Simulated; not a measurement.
# A breaking trace: 1-atom Pb bridge, between Pb (111) faces with pyramids

Wanted: the geometry, energy and conductance at each step of a pull.

Calculated with an electronic-structure code; DFT PBE, plane waves, PAW; relaxation of a junction, electrodes held but for their tips, in the first sound run; inputs show where later runs differ.

**1. Set-up**

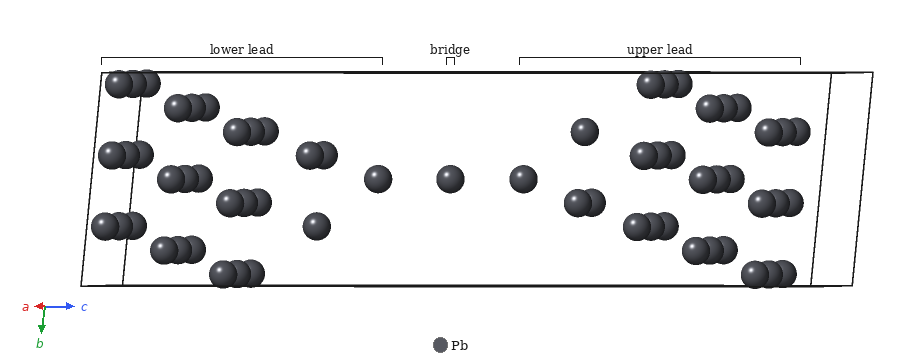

Start, viewed from the side, with the c axis across the page; lead dark grey.

The cell holds 63 atoms: 63 Pb. Cell: a = 10.670 Å, b = 10.670 Å, c = 32.132 Å, α = 90.0°, β = 90.0°, γ = 60.0°. Electrodes: Pb (111) 3x3 face with a four-atom pyramid; the apex atoms were set 6.402 Å apart. Regions: lower lead, 31 atoms (31 Pb); bridge, 1 atom (1 Pb); upper lead, 31 atoms (31 Pb). The structure is stacked along c, and the current runs across the ab planes.

**2. Relaxation of the scattering region, displacement 0 Å**

The bridge and the electrodes' tips relax, while 54 atoms stay at the lead's spacing, so that the ends still repeat as a lead.

Contents of input.yaml:

```yaml
crystal:
  lattice:
    - [10.6702413281, 0.0, 0.0]
    - [5.3351206641, 9.2407000546, 0.0]
    - [0.0, 0.0, 32.1322214235]
  atoms:
    - { symbol: Pb, position: [0.722222222, 0.722222222, 0.0] }
    - { symbol: Pb, position: [0.722222222, 0.055555556, 0.0] }
    - { symbol: Pb, position: [0.722222222, 0.388888889, 0.0] }
    - { symbol: Pb, position: [0.055555556, 0.722222222, 0.0] }
    - { symbol: Pb, position: [0.055555556, 0.055555556, 0.0] }
    - { symbol: Pb, position: [0.055555556, 0.388888889, 0.0] }
    - { symbol: Pb, position: [0.388888889, 0.722222222, 0.0] }
    - { symbol: Pb, position: [0.388888889, 0.055555556, 0.0] }
    - { symbol: Pb, position: [0.388888889, 0.388888889, 0.0] }
    - { symbol: Pb, position: [0.833333333, 0.833333333, 0.090378807] }
    - { symbol: Pb, position: [0.833333333, 0.166666667, 0.090378807] }
    - { symbol: Pb, position: [0.833333333, 0.5, 0.090378807] }
    - { symbol: Pb, position: [0.166666667, 0.833333333, 0.090378807] }
    - { symbol: Pb, position: [0.166666667, 0.166666667, 0.090378807] }
    - { symbol: Pb, position: [0.166666667, 0.5, 0.090378807] }
    - { symbol: Pb, position: [0.5, 0.833333333, 0.090378807] }
    - { symbol: Pb, position: [0.5, 0.166666667, 0.090378807] }
    - { symbol: Pb, position: [0.5, 0.5, 0.090378807] }
    - { symbol: Pb, position: [0.944444444, 0.944444444, 0.180757615] }
    - { symbol: Pb, position: [0.944444444, 0.277777778, 0.180757615] }
    - { symbol: Pb, position: [0.944444444, 0.611111111, 0.180757615] }
    - { symbol: Pb, position: [0.277777778, 0.944444444, 0.180757615] }
    - { symbol: Pb, position: [0.277777778, 0.277777778, 0.180757615] }
    - { symbol: Pb, position: [0.277777778, 0.611111111, 0.180757615] }
    - { symbol: Pb, position: [0.611111111, 0.944444444, 0.180757615] }
    - { symbol: Pb, position: [0.611111111, 0.277777778, 0.180757615] }
    - { symbol: Pb, position: [0.611111111, 0.611111111, 0.180757615] }
    - { symbol: Pb, position: [0.388888889, 0.388888889, 0.271136422] }
    - { symbol: Pb, position: [0.722222222, 0.388888889, 0.271136422] }
    - { symbol: Pb, position: [0.388888889, 0.722222222, 0.271136422] }
    - { symbol: Pb, position: [0.5, 0.5, 0.355188713] }
    - { symbol: Pb, position: [0.509371859, 0.5, 0.454810596] }
    - { symbol: Pb, position: [0.5, 0.5, 0.554432479] }
    - { symbol: Pb, position: [0.611111111, 0.611111111, 0.63848477] }
    - { symbol: Pb, position: [0.277777778, 0.611111111, 0.63848477] }
    - { symbol: Pb, position: [0.611111111, 0.277777778, 0.63848477] }
    - { symbol: Pb, position: [0.388888889, 0.388888889, 0.728863578] }
    - { symbol: Pb, position: [0.388888889, 0.722222222, 0.728863578] }
    - { symbol: Pb, position: [0.388888889, 0.055555556, 0.728863578] }
    - { symbol: Pb, position: [0.722222222, 0.388888889, 0.728863578] }
    - { symbol: Pb, position: [0.722222222, 0.722222222, 0.728863578] }
    - { symbol: Pb, position: [0.722222222, 0.055555556, 0.728863578] }
    - { symbol: Pb, position: [0.055555556, 0.388888889, 0.728863578] }
    - { symbol: Pb, position: [0.055555556, 0.722222222, 0.728863578] }
    - { symbol: Pb, position: [0.055555556, 0.055555556, 0.728863578] }
    - { symbol: Pb, position: [0.5, 0.5, 0.819242385] }
    - { symbol: Pb, position: [0.5, 0.833333333, 0.819242385] }
    - { symbol: Pb, position: [0.5, 0.166666667, 0.819242385] }
    - { symbol: Pb, position: [0.833333333, 0.5, 0.819242385] }
    - { symbol: Pb, position: [0.833333333, 0.833333333, 0.819242385] }
    - { symbol: Pb, position: [0.833333333, 0.166666667, 0.819242385] }
    - { symbol: Pb, position: [0.166666667, 0.5, 0.819242385] }
    - { symbol: Pb, position: [0.166666667, 0.833333333, 0.819242385] }
    - { symbol: Pb, position: [0.166666667, 0.166666667, 0.819242385] }
    - { symbol: Pb, position: [0.611111111, 0.611111111, 0.909621193] }
    - { symbol: Pb, position: [0.611111111, 0.944444444, 0.909621193] }
    - { symbol: Pb, position: [0.611111111, 0.277777778, 0.909621193] }
    - { symbol: Pb, position: [0.944444444, 0.611111111, 0.909621193] }
    - { symbol: Pb, position: [0.944444444, 0.944444444, 0.909621193] }
    - { symbol: Pb, position: [0.944444444, 0.277777778, 0.909621193] }
    - { symbol: Pb, position: [0.277777778, 0.611111111, 0.909621193] }
    - { symbol: Pb, position: [0.277777778, 0.944444444, 0.909621193] }
    - { symbol: Pb, position: [0.277777778, 0.277777778, 0.909621193] }
kpoints:
  mp_grid: { grid: [2, 2, 1] }
scf:
  occupations: { method: fermi_dirac, width: 0.1 }
hamiltonian:
  xc: pbe
relax:
  constraints:
    - { sites: [0, 1, 2, 3, 4, 5, 6, 7, 8, 9, 10, 11, 12, 13, 14, 15, 16, 17, 18, 19, 20, 21, 22, 23, 24, 25, 26, 36, 37, 38, 39, 40, 41, 42, 43, 44, 45, 46, 47, 48, 49, 50, 51, 52, 53, 54, 55, 56, 57, 58, 59, 60, 61, 62] }
  f_tol: 0.05
  max_steps: 45
```

Run with:

```console
dft run input.yaml --threads 16 --pin off --max-ram 61440MiB --backend cuda --events-out ev --progress --plain --runs-dir out --max-vram 78GiB
```

Numbers of over 12 decimals in the logs are rounded to 6 here.

Log:

```text
Engine: dft, aarch64-unknown-linux-gnu
Pseudopotentials: kind: paw
Pseudopotential: Pb, paw, valence charge 14, recommended cutoff 420 eV (normal), Pb.paw
Functional definition: PBE
  parameter kappa = 0.804
  parameter beta = 0.066725
  exchange = pbe_x(kappa = kappa, mu = beta*pi^2/3)
  correlation = pbe_c(beta = beta)
[...]
Crystal: 63 atoms, lattice volume = 3168.253 Å³
Basis set: ecut = 420 eV, 61925 PW (Γ), exchange–correlation on 144×144×432 points (8 copies of the dense FFT grid, shifted against one another)
Bands: 530, of which v1, the nominal top of the filled ones, is band 441 counted from 1 (440 counted from 0)
Symmetry: 2 space group operations
Space group: C2 (ITA 5), of the structure as read, at distance tolerance 1.5e-4 Å
k-points: 3 of 4
Non-local potential: Pb, projectors of the file, l = 0: 2, l = 1: 2, l = 2: 2, l = 3: 2
PAW form: soft (Blöchl's): semilocal exchange-correlation on the pseudo side does not see the compensation charge
PAW one-centre angular grid: Pb, 590 points (default); XC on 64 Gauss nodes
Initial density: superposition of atomic densities (neutral atoms: chi_scale 0, normalization atom), corrected by the library's trained network
Initial wavefunctions: pseudopotential atomic-orbital guess
[...]
Functional: x = pbe(κ = 0.804, μ = 0.219515), c = pbe(β = 0.066725)
SCF iter   1: F=—  HF=-750096.067119 eV  |F-HF|=—  |Δ(HF+E_count)|=         —  Δρ=3.16e-3  dr2=1.69e1  ethr=1.77e-3  ⟨swp⟩=7.7  Hψ=6534  notcnv=0  defer=14
preconditioner: auto → LDOS  [metal: Δε(μ)=0.037 eV  Ē_g=15.502 eV  σ=0.100 eV  W_gap=0.09  n_scr=574 (ndim 8)  ℏωp=19.6 eV  f_vac=0.320  D(μ)=37.80/eV (n_scr^D=176)  β→1.0]
SCF iter   2: F=—  HF=-750095.676374 eV  |F-HF|=—  |Δ(HF+E_count)|=   3.91e-1  Δρ=9.49e-4  dr2=5.30e-1  ethr=1.77e-3  ⟨swp⟩=1.3  Hψ=1831  notcnv=0  defer=18
[...]
SCF iter   6: F=-750095.674383 eV  HF=-750095.674387 eV  |F-HF|=4.12e-6  |Δ(HF+E_count)|=   6.66e-6  Δρ=1.16e-5  dr2=7.26e-6  ethr=7.09e-9  ⟨swp⟩=4.0  Hψ=4623  notcnv=0
SCF 1 converged in 6 iterations: F = -750095.674383 eV  dr2 = 7.26e-6
  greatest PAW one-centre occupation: 0.979 electrons in one spin orbital (limit 2), on the Pb atom at site 31 (counted from 0), in its partial waves of l = 2
relax step   1: F+E_penalty+E_count = -750095.67438323 eV  Δ(F+E_penalty+E_count) = +0.000e0 eV  max|allowed force component| = 6.292e-1 eV/Å  Δτ_max = 0.0000 Å  (6 SCF iters, dr2 threshold 6.25e-5 eV, accepted)
[...]
iter 1 solved again at ethr=4.11e-5 eV; its pass at ethr=3.10e-3 eV (dr2=3.62e-1 eV) is discarded
SCF iter   1: F=—  HF=-750096.053496 eV  |F-HF|=—  |Δ(HF+E_count)|=         —  Δρ=1.12e-3  dr2=3.67e-1  ethr=4.11e-5  ⟨swp⟩=1.0  Hψ=5367  notcnv=0  defer=34
preconditioner: auto → LDOS  [metal: Δε(μ)=0.069 eV  Ē_g=15.535 eV  σ=0.100 eV  W_gap=0.17  n_scr=574 (ndim 8)  ℏωp=19.6 eV  f_vac=0.324  D(μ)=44.89/eV (n_scr^D=226)  β→1.0]
SCF iter   2: F=—  HF=-750096.022496 eV  |F-HF|=—  |Δ(HF+E_count)|=   3.10e-2  Δρ=2.55e-4  dr2=6.98e-3  ethr=4.11e-5  ⟨swp⟩=2.0  Hψ=1723  notcnv=0  defer=34
[...]
SCF iter   5: F=-750096.024254 eV  HF=-750096.024262 eV  |F-HF|=8.41e-6  |Δ(HF+E_count)|=   1.45e-5  Δρ=1.78e-5  dr2=1.40e-5  ethr=2.81e-9  ⟨swp⟩=3.0  Hψ=6169  notcnv=0
SCF 2 converged in 5 iterations: F = -750096.024254 eV  dr2 = 1.40e-5
relax step   2: F+E_penalty+E_count = -750096.02425365 eV  Δ(F+E_penalty+E_count) = -3.499e-1 eV  max|allowed force component| = 1.464e-1 eV/Å  Δτ_max = 0.1393 Å  (5 SCF iters, dr2 threshold 2.47e-5 eV, accepted)
[...]
SCF iter   1: F=—  HF=-750096.038774 eV  |F-HF|=—  |Δ(HF+E_count)|=         —  Δρ=4.04e-4  dr2=3.37e-2  ethr=5.63e-5  ⟨swp⟩=5.0  Hψ=3932  notcnv=0  defer=39
[...]
SCF iter   7: F=-750096.039939 eV  HF=-750096.039939 eV  |F-HF|=4.07e-9  |Δ(HF+E_count)|=  8.15e-10  Δρ=4.26e-7  dr2=1.13e-8  ethr=1.13e-11  ⟨swp⟩=5.0  Hψ=5598  notcnv=0
SCF 3 converged in 7 iterations: F = -750096.039939 eV  dr2 = 1.13e-8
relax step   3: F+E_penalty+E_count = -750096.03993865 eV  Δ(F+E_penalty+E_count) = -1.568e-2 eV  max|allowed force component| = 6.949e-2 eV/Å  Δτ_max = 0.0493 Å  (7 SCF iters, accepted)
[...]
SCF 4 converged in 5 iterations: F = -750096.042420 eV  dr2 = 5.50e-8
relax step   4: F+E_penalty+E_count = -750096.04242028 eV  Δ(F+E_penalty+E_count) = -2.482e-3 eV  max|allowed force component| = 1.604e-2 eV/Å  Δτ_max = 0.0116 Å  (5 SCF iters, accepted)
SCF converged after 5 iterations
[...]
- { symbol: Pb, position: [0.722222222, 0.388888889, -2.1428570624275927e-10] }
    - { symbol: Pb, position: [0.055556, 0.722222, -2.1428570624275927e-10] }
    - { symbol: Pb, position: [0.055556, 0.055556, -2.1428570624275927e-10] }
    - { symbol: Pb, position: [0.055556, 0.388889, -2.1428570624275927e-10] }
    - { symbol: Pb, position: [0.388888889, 0.722222222, -2.1428570624275927e-10] }
    - { symbol: Pb, position: [0.388889, 0.055556, -2.1428570624275927e-10] }
    - { symbol: Pb, position: [0.388889, 0.388888889, -2.1428570624275927e-10] }
    - { symbol: Pb, position: [0.833333, 0.833333, 0.090379] }
    - { symbol: Pb, position: [0.833333333, 0.166666667, 0.090379] }
    - { symbol: Pb, position: [0.833333, 0.5, 0.090379] }
    - { symbol: Pb, position: [0.166667, 0.833333333, 0.090379] }
    - { symbol: Pb, position: [0.166667, 0.166666667, 0.090379] }
    - { symbol: Pb, position: [0.166667, 0.5, 0.090379] }
    - { symbol: Pb, position: [0.5, 0.833333, 0.090379] }
    - { symbol: Pb, position: [0.500000, 0.166667, 0.090379] }
    - { symbol: Pb, position: [0.500000, 0.5, 0.090379] }
    - { symbol: Pb, position: [0.9444444445, 0.944444444, 0.180758] }
    - { symbol: Pb, position: [0.944444, 0.277778, 0.180758] }
    - { symbol: Pb, position: [0.9444444445, 0.611111111, 0.180758] }
    - { symbol: Pb, position: [0.277778, 0.944444444, 0.180758] }
    - { symbol: Pb, position: [0.277777778, 0.277777778, 0.180758] }
    - { symbol: Pb, position: [0.277777778, 0.611111111, 0.180758] }
    - { symbol: Pb, position: [0.611111, 0.944444444, 0.180758] }
    - { symbol: Pb, position: [0.611111111, 0.277778, 0.180758] }
    - { symbol: Pb, position: [0.611111, 0.611111111, 0.180758] }
    - { symbol: Pb, position: [0.397022, 0.396748, 0.268101] }
    - { symbol: Pb, position: [0.706217, 0.397011, 0.268209] }
    - { symbol: Pb, position: [0.397148, 0.706217, 0.268155] }
    - { symbol: Pb, position: [0.499303, 0.500009, 0.353280] }
    - { symbol: Pb, position: [0.501702, 0.500000, 0.454811] }
    - { symbol: Pb, position: [0.499313, 0.499991, 0.556341] }
    - { symbol: Pb, position: [0.603228, 0.602989, 0.641412] }
    - { symbol: Pb, position: [0.293771, 0.603252, 0.641520] }
    - { symbol: Pb, position: [0.603365, 0.293783, 0.641466] }
    - { symbol: Pb, position: [0.388889, 0.388888889, 0.728864] }
    - { symbol: Pb, position: [0.388888889, 0.722222222, 0.728864] }
    - { symbol: Pb, position: [0.388889, 0.055556, 0.728864] }
    - { symbol: Pb, position: [0.722222222, 0.388888889, 0.728864] }
    - { symbol: Pb, position: [0.722222, 0.722222, 0.728864] }
    - { symbol: Pb, position: [0.722222, 0.055556, 0.728864] }
[...]
- { symbol: Pb, position: [0.166667, 0.5, 0.819242] }
    - { symbol: Pb, position: [0.166667, 0.833333333, 0.819242] }
    - { symbol: Pb, position: [0.166667, 0.166666667, 0.819242] }
    - { symbol: Pb, position: [0.611111, 0.611111111, 0.909621] }
    - { symbol: Pb, position: [0.611111, 0.944444444, 0.909621] }
    - { symbol: Pb, position: [0.611111111, 0.277778, 0.909621] }
    - { symbol: Pb, position: [0.9444444445, 0.611111111, 0.909621] }
    - { symbol: Pb, position: [0.9444444445, 0.944444444, 0.909621] }
    - { symbol: Pb, position: [0.944444, 0.277778, 0.909621] }
    - { symbol: Pb, position: [0.277777778, 0.611111111, 0.909621] }
    - { symbol: Pb, position: [0.277778, 0.944444444, 0.909621] }
    - { symbol: Pb, position: [0.277777778, 0.277777778, 0.909621] }
```

The job ended after 5.9 s (1 × NVIDIA GB200 with 16 threads of Arm Neoverse V2, shared host; peak memory 1.9 GiB; 16 s of CPU time).

The steps of the relaxation:

```tsv
step	energy less that of the first step (eV)	largest force component (eV/Å)
1	0.0000	0.6292
2	-0.3499	0.1464
3	-0.3656	0.0695
4	-0.3680	0.0160
```

The run keeps the 2 symmetry operations that it works with, so distortions that break them were not tested.

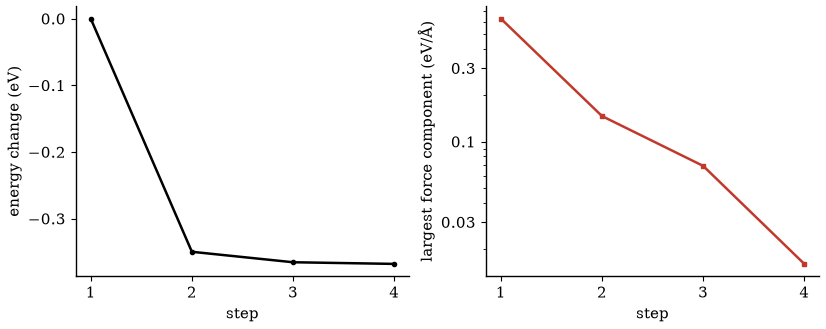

Energy and largest force along the relaxation.

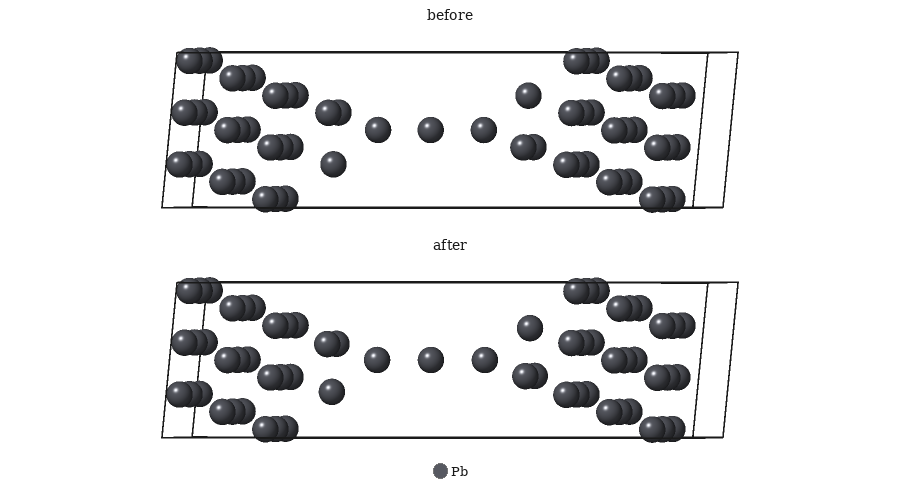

Before and after, at one scale.

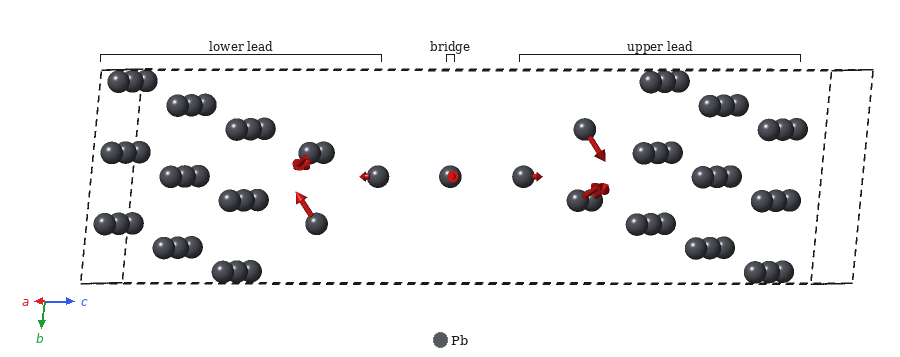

Displacements in the relaxation, exaggerated; the longest in the cell stands for 0.18 Å.

The atoms that moved most (Å):

```tsv
atom	dx	dy	dz	length
Pb35	0.129	-0.073	0.098	0.177
Pb28	0.129	0.073	-0.098	0.177
Pb36	0.003	0.148	0.096	0.176
Pb30	0.003	-0.148	-0.096	0.176
Pb34	-0.127	-0.075	0.094	0.175
Pb29	-0.127	0.075	-0.094	0.175
Pb32	-0.082	0.000	0.000	0.082
Pb33	-0.007	0.000	0.061	0.062
```

This step gave:

```yaml
energy_at_zero_smearing: -750095.3093 eV
```

The largest force component on a free atom ends at 0.016 eV/Å, under the limit of 0.05. The apex atoms end 6.52 Å apart, and their nearest bridge atoms lie at 3.26 Å (Pb–Pb) and 3.26 Å (Pb–Pb).

[end of part 1 of 6]

[Logs are printed without paths, hosts, clocks, repeated set-up lines and the standing remarks that a program may print on its own settings, such as how far it seeks lower states.]

[Hosts, paths, dates, database ids (printed as entryN), source tags and the programs' standing remarks are cut or masked in the printed files.]
